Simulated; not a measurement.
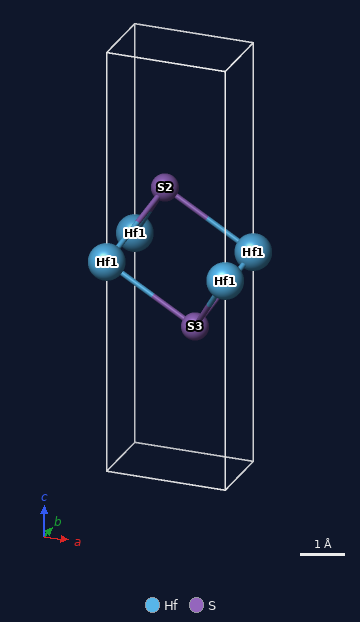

Figure 1. The input geometry (ball-and-stick view of the cell of the calculation, with the vacuum cut short, seen slightly off an axis; atoms are numbered from 1 in the order of the input). An atom can appear more than once, as a periodic image.

# Single-point calculation, with input and output: HfS2

HfS2 (slab, 3 atoms in the cell), computed with DFT, PBE, dispersion d3bj, plane waves, PAW, PAW set soft_1, no spin polarisation.

Figures and captions count atoms from 1; the log counts them from 0 in places.

**Input file**
```yaml
crystal:
  lattice:
    - [3.6184393595, 0.0, 0.0]
    - [-1.8092196798, 3.1336604074, 0.0]
    - [0.0, 0.0, 18.4110910432]
  atoms:
    - { symbol: Hf, position: [0.0, 0.0, 0.2963184261] }
    - { symbol: S, position: [0.3333333333, 0.6666666667, 0.3753765069] }
    - { symbol: S, position: [0.6666666667, 0.3333333333, 0.2172603454] }
basis:
  ecutrho_ratio: 9
kpoints:
  mp_grid: { grid: [9, 9, 1] }
hamiltonian:
  xc: pbe
  pseudopotentials: { kind: paw, paw: { folder: soft_1 } }
  dispersion: d3bj
scf:
  occupations: { method: gaussian, width: 0.05 }
output:
  forces: true
  eigenvalues: true
efield:
  axis: 3
  dipole_correction: true
  ramp_width: 0.04
```

Machine: 1 thread of Arm Neoverse N1, 24 GiB of memory available, shared host.

Launch command:
```bash
dft run input.yaml --threads 1 --pin off --max-ram 3072MiB --backend cpu --events-out ev --progress --plain --runs-dir out
```

**Output**
```
Engine: dft, aarch64-unknown-linux-gnu
Pseudopotentials: kind: paw
Pseudopotential: Hf, paw, valence charge 26, recommended cutoff 420 eV (normal), [file]
Pseudopotential: S, paw, valence charge 6, recommended cutoff 420 eV (normal), [file]
Functional definition: PBE
  parameter kappa = 0.804
  parameter beta = 0.06672455060314922
  exchange = pbe_x(kappa = kappa, mu = beta*pi^2/3)
  correlation = pbe_c(beta = beta)
Crystal: 3 atoms, lattice volume = 208.763 Å³
Basis set: ecut = 420 eV, 4045 PW (Γ), exchange–correlation on 80×80×384 points (8 copies of the dense FFT grid, shifted against one another)
Bands: 23, of which v1, the nominal top of the filled ones, is band 19 counted from 1 (18 counted from 0)
Symmetry: 6 space group operations
k-points: 12 of 81 (time reversal used)
Non-local potential: Hf, projectors of the file, l = 0: 3, l = 1: 2, l = 2: 2, l = 3: 3
Non-local potential: S, projectors of the file, l = 0: 2, l = 1: 2, l = 2: 1
PAW form: soft (Blöchl's): semilocal exchange-correlation on the pseudo side does not see the compensation charge
PAW one-centre angular grid: Hf, 590 points (default); XC on 64 Gauss nodes
PAW one-centre angular grid: S, 110 points (default); XC on 64 Gauss nodes
Initial density: superposition of atomic densities (neutral atoms: chi_scale 0, normalization atom)
Initial wavefunctions: pseudopotential atomic-orbital guess
Functional: x = pbe(κ = 0.804, μ = 0.2195149727645171), c = pbe(β = 0.06672455060314922)
SCF iter   1: F=—  HF=-17532.625846 eV  |F-HF|=—  |Δ(HF+E_count)|=         —  Δρ=3.03e-2  dr2=3.08e0  ethr=3.10e-3  p=0.000 e·Å  D=4.51e-8 V/Å  ΔV_dip=-0.00 eV  dr2_dipole=7.78e-9  V_vac-E_F(+/−)=6.73/6.73 eV  ⟨swp⟩=10.0  Hψ=1624  notcnv=0
efield: sawtooth ramp at fractional position 0.7763 (placed from the atoms, in the widest stretch of the axis that holds none; the zero of the levels goes with the place), width 0.0400; the density the first Hamiltonian is built on has a dipole p = 0.000 e·Å; the dipole correction subtracts the counter field D = 4.51e-8 V/Å, which shifts the + side's vacuum level by -0.00 eV against the − side's; the planar-averaged density in the ramp window peaks in size at 4.5e-7 e/Å³
preconditioner: auto → Resta (q_TF=auto, 2.054 Å⁻¹)  ε∞=2.5  [insulator: Δε(μ)=2.189 eV  Ē_g=11.543 eV  σ=0.050 eV  W_gap=1.00  n_scr=30 (ndim 8)  ℏωp=14.1 eV  f_vac=0.655  D(μ)=0.00/eV (n_scr^D=0)  ε∞_Penn≈2.5  vacuum switching on, ρ_ref=9.7e-3 e/Å³]
SCF iter   2: F=—  HF=-17531.785802 eV  |F-HF|=—  |Δ(HF+E_count)|=   8.40e-1  Δρ=1.17e-2  dr2=3.36e-1  ethr=3.10e-3  p=-0.000 e·Å  D=-1.93e-5 V/Å  ΔV_dip=0.00 eV  dr2_dipole=4.81e-8  V_vac-E_F(+/−)=6.38/6.37 eV  ⟨swp⟩=3.7  Hψ=721  notcnv=0
SCF iter   3: F=—  HF=-17531.730447 eV  |F-HF|=—  |Δ(HF+E_count)|=   5.54e-2  Δρ=5.97e-3  dr2=6.34e-2  ethr=8.83e-4  p=0.000 e·Å  D=4.40e-5 V/Å  ΔV_dip=-0.00 eV  dr2_dipole=6.02e-8  V_vac-E_F(+/−)=5.93/5.93 eV  ⟨swp⟩=2.8  Hψ=515  notcnv=0
SCF iter   4: F=—  HF=-17531.727184 eV  |F-HF|=—  |Δ(HF+E_count)|=   3.26e-3  Δρ=2.46e-3  dr2=7.52e-3  ethr=1.67e-4  p=-0.000 e·Å  D=-3.40e-5 V/Å  ΔV_dip=0.00 eV  dr2_dipole=8.05e-8  V_vac-E_F(+/−)=5.82/5.82 eV  ⟨swp⟩=2.8  Hψ=545  notcnv=0
SCF iter   5: F=—  HF=-17531.728646 eV  |F-HF|=—  |Δ(HF+E_count)|=   1.46e-3  Δρ=3.63e-4  dr2=2.89e-4  ethr=1.98e-5  p=0.000 e·Å  D=9.93e-5 V/Å  ΔV_dip=-0.00 eV  dr2_dipole=4.43e-7  V_vac-E_F(+/−)=5.75/5.75 eV  ⟨swp⟩=2.2  Hψ=479  notcnv=0
SCF iter   6: F=—  HF=-17531.728431 eV  |F-HF|=—  |Δ(HF+E_count)|=   2.15e-4  Δρ=1.46e-4  dr2=3.69e-5  ethr=7.61e-7  p=-0.000 e·Å  D=-7.34e-5 V/Å  ΔV_dip=0.00 eV  dr2_dipole=2.88e-7  V_vac-E_F(+/−)=5.73/5.73 eV  ⟨swp⟩=2.9  Hψ=578  notcnv=0
SCF iter   7: F=—  HF=-17531.728424 eV  |F-HF|=—  |Δ(HF+E_count)|=   6.66e-6  Δρ=4.29e-5  dr2=1.34e-5  ethr=9.71e-8  p=0.000 e·Å  D=2.52e-4 V/Å  ΔV_dip=-0.00 eV  dr2_dipole=3.19e-6  V_vac-E_F(+/−)=5.72/5.73 eV  ⟨swp⟩=2.0  Hψ=504  notcnv=0
SCF iter   8: F=—  HF=-17531.728424 eV  |F-HF|=—  |Δ(HF+E_count)|=   2.24e-7  Δρ=2.65e-5  dr2=5.14e-6  ethr=3.53e-8  p=-0.000 e·Å  D=-1.56e-4 V/Å  ΔV_dip=0.00 eV  dr2_dipole=1.22e-6  V_vac-E_F(+/−)=5.73/5.72 eV  ⟨swp⟩=2.1  Hψ=333  notcnv=0
SCF iter   9: F=—  HF=-17531.728424 eV  |F-HF|=—  |Δ(HF+E_count)|=   1.15e-7  Δρ=8.50e-6  dr2=2.98e-7  ethr=1.35e-8  p=-0.000 e·Å  D=-3.54e-5 V/Å  ΔV_dip=0.00 eV  dr2_dipole=5.64e-8  V_vac-E_F(+/−)=5.72/5.72 eV  ⟨swp⟩=2.1  Hψ=326  notcnv=0
SCF iter  10: F=-17531.728424 eV  HF=-17531.728424 eV  |F-HF|=1.28e-8  |Δ(HF+E_count)|=   2.36e-8  Δρ=2.26e-6  dr2=2.09e-8  ethr=2.63e-10  p=-0.000 e·Å  D=-6.44e-6 V/Å  ΔV_dip=0.00 eV  dr2_dipole=3.20e-9  V_vac-E_F(+/−)=5.72/5.72 eV  ⟨swp⟩=8.2  Hψ=1534  notcnv=0
SCF 1 converged in 10 iterations: F = -17531.728424 eV  dr2 = 2.09e-8
  greatest PAW one-centre occupation: 0.999 electrons in one spin orbital (limit 2), on the Hf atom at site 0 (counted from 0), in its partial waves of l = 0
```

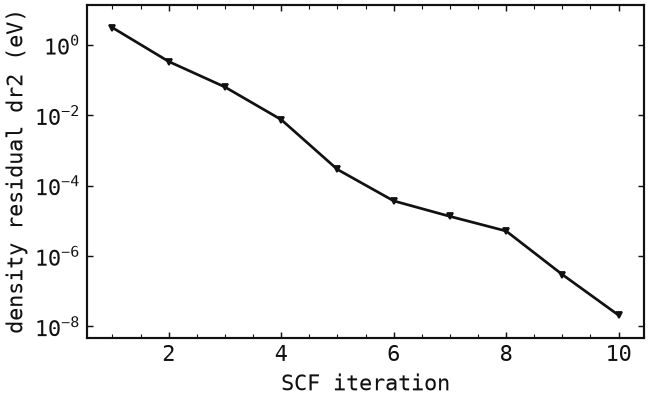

Figure 2. Convergence of the self-consistent field: density residual dr2 against the SCF iteration. The residual falls at every step.

```
SCF converged after 10 iterations
Free energy (F): -17531.728424 eV
Harris-Foulkes:  -17531.728424 eV  (|F-HF|=1.28e-8)
Internal energy: -17531.728424 eV  (E = F + TS)
E sigma→0 (E₀):  -17531.728424 eV
Fermi energy:    -1.006687 eV
Dipole field:    D = 0.000068 V/Å  (p = 0.000078 e·Å, saw-weighted, corrected)
Work function:   Φ+ = 5.7219 eV   Φ− = 5.7232 eV
Levels:          The Fermi level and band energies are counted from a zero that moves with the ramp; work functions are not
--- Per-component energies (eV) ---
  E_band       = -610.556684
  E_kinetic    = 615.990647
  E_local      = -31347.061033  (includes V_loc(G=0)·N_el)
  E_nonlocal   = 130.038940
  E_hartree    = 15244.357825
  E_xc         = -443.799975
  E_vxc        = -419.397782  (∫ρ·V_xc dr)
  E_paw        = -8914.805537  (= ΣΔE_a)
  E_vpaw       = -78.839661  (= ΣTr[D̂ρ^β])
  E_aug_tail   = -0.000000  (compensation charges beyond the density's cutoff)
  E_efield     = 0.000000  (sawtooth field / dipole correction)
  E_vefield    = 0.000000  (∫n·V_field dr)
  E_ewald      = 7184.237322
  E_disp       = -0.686612  (pairwise vdW)
  E_smearing   = -0.000000  (= −TS)
  E_closure    = -0.000000  (closes the sum)
  Σ components = -17531.728424   (vs F -17531.728424, Δ=0.00e0)
--- Forces (eV/Å), atoms counted from 1 ---
  atom   1  Hf     0.00000000     0.00000000     0.00008819
  atom   2  S      0.00000000    -0.00000000    -0.00209600
  atom   3  S     -0.00000000     0.00000000     0.00196951
  max |Σ_I F_I| component: 3.83e-5 eV/Å
--- Band table (eV; the first three rows and the last of 12) ---
  k-point 0: bands = ["-63.5794", "-32.2302", "-32.1187", "-32.1187", "-14.5049", "-13.6985", "-13.5115", "-13.4900", "-13.4900", "-13.4822", "-13.4822", "-13.4707", "-12.9000", "-5.7482", "-4.2398", "-4.2398", "-2.5473", "-1.6208", "-1.6208", "0.4353", "0.4353", "1.1391", "3.6790"]
  k-point 1: bands = ["-63.5786", "-32.2256", "-32.1424", "-32.1240", "-14.3698", "-13.6857", "-13.5102", "-13.4883", "-13.4847", "-13.4826", "-13.4809", "-13.4734", "-12.9195", "-5.5894", "-4.5332", "-4.1673", "-2.4570", "-2.2793", "-1.9481", "0.4269", "0.8517", "1.4101", "3.4552"]
  k-point 2: bands = ["-63.5766", "-32.2146", "-32.2014", "-32.1375", "-14.0299", "-13.6495", "-13.5070", "-13.4878", "-13.4848", "-13.4837", "-13.4794", "-13.4415", "-12.9679", "-5.2547", "-4.8905", "-4.0249", "-3.7937", "-2.4336", "-2.1415", "0.1067", "1.5624", "1.9152", "3.3006"]
  k-point 11: bands = ["-63.5718", "-32.2565", "-32.2565", "-32.1858", "-13.5811", "-13.5810", "-13.4992", "-13.4973", "-13.4904", "-13.4904", "-13.4740", "-12.9284", "-12.9282", "-5.3787", "-5.0846", "-5.0845", "-3.5226", "-3.5225", "-3.4413", "1.1990", "1.9912", "1.9912", "4.3158"]
```

**Results in brief**

```tsv
quantity	value
outcome	converged
electrons treated	38
free energy	−17531.7284 eV
Fermi energy	−1.007 eV
gap on the k-point mesh	1.23 eV
largest force (length of the vector)	0.002 eV/Å
wall time	14 s
peak memory	0.57 GiB
```

Settings chosen away from the usual ones: basis.ecutrho_ratio set to 9; basis.ecutwfc removed. Spin–orbit coupling is left out, which matters for Hf.
